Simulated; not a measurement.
# F-AlN-H chair bilayer, AB: dipole of the cell against applied field, fitted and tested on a withheld row

System: F-AlN-H chair bilayer, AB, 2 H, 2 N, 2 Al and 2 F in the cell. Cell as run: a = 3.123, b = 3.123, c = 26.373 Å, angles 90.0, 90.0, 120.0°, 8 atoms. From the study “F-AlN-H chair bilayer (AB) in a perpendicular field”.

Method: plane-wave DFT, PBEsol-D3(BJ), built-in PAW; response to a field along the normal, atoms held. There is no gap over 0.03 eV, with or without the field.

Computed values, one withheld:

```csv
applied field (V/Å),dipole of the cell (e·Å)
-0.25,-0.5582
-0.03,-0.4403
0,-0.4239
0.03,-0.4073
0.15,?
0.25,-0.2825
```

Choose a law, fit it, and give the withheld dipole of the cell (applied field = 0.15 V/Å).

**Law.** In a weak field the induced dipole is proportional to the field, so the points should lie on a straight line whose intercept is the permanent dipole. In symbols, p = c0 + c1 F, with dipole of the cell in e·Å.

**Fit.** Least squares on 5 rows: the means are 0 for F and -0.42244 for the value; the sums about the means are Sxx = 0.1268 and Sxy = 0.069915. So c1 = Sxy/Sxx = 0.55138 and c0 = -0.42244 − c1 × 0 = -0.42244.

```csv
applied field (V/Å),computed,fit,computed − fit
-0.25,-0.5582,-0.56028,0.00208
-0.03,-0.4403,-0.43898,-0.00132
0,-0.4239,-0.42244,-0.00146
0.03,-0.4073,-0.40590,-0.00140
0.25,-0.2825,-0.28459,0.00210
```

The slope, 0.551 e Å²/V, is the response of the cell; times 14.40 eV Å it is a polarisability volume α of 7.94 Å³. Over the cell's area of 8.448 Å², 4πα/A = 11.8 Å, which in a slab model is d (1 − 1/ε).

**Prediction.** At applied field = 0.15 V/Å the law predicts -0.33973 e·Å. The computed value is -0.3402 e·Å, 0.00047 below the prediction (0.1 % of it). The row lies between fitted rows, so this is an interpolation. The miss is smaller than the rms residual of the fit, 0.00171.

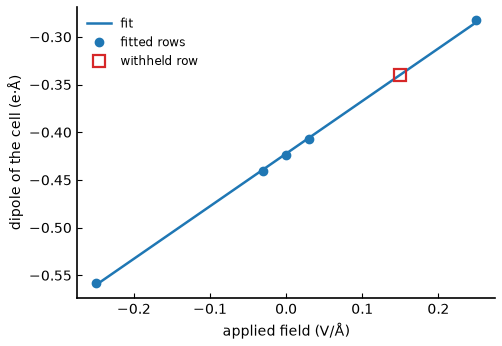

The rows, the fitted law and the withheld row.

Measured cost of this study's runs, whether or not they are used above (PBEsol-D3(BJ), AlHNF, 8 atoms, k-mesh 18×18×1, cutoff 420 eV), all on 2 threads of Arm Neoverse V2, shared host:

| run | runs | wall time |
| --- | --- | --- |
| SCF, bands and DOS | 2 | 72 to 80 s each |
| SCF and bands | 4 | 37 to 41 s each |

[Logs are printed without paths, hosts, clocks, repeated set-up lines and the standing remarks that a program may print on its own settings, such as how far it seeks lower states.]

[Hosts, paths, dates, database ids (printed as entryN), source tags and the programs' standing remarks are cut or masked in the printed files.]

[Maps of the electrostatic potential energy from the program leave out the sawtooth potential of an applied field or a dipole correction, so their vacuum need not be flat; planar profiles and work functions include it.]
